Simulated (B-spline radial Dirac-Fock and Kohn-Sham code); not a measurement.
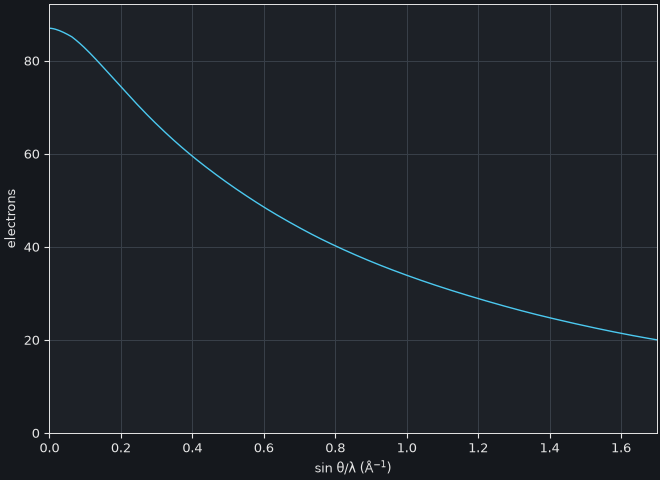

Figure. The X-ray form factor f against sin θ/λ. It refers to Ac²⁺ in the configuration [Rn] 7s1. Method: the spherical Dirac–Fock density (average of configuration) (computed with a radial B-spline solver).

f starts at 87, the number of electrons, falls to half near sin θ/λ = 0.72 Å⁻¹, and is 52.1 at sin θ/λ = 0.53 Å⁻¹ and 35.3 at sin θ/λ = 0.95 Å⁻¹. The initial fall is set by Σ⟨r²⟩ = 69.3 bohr².
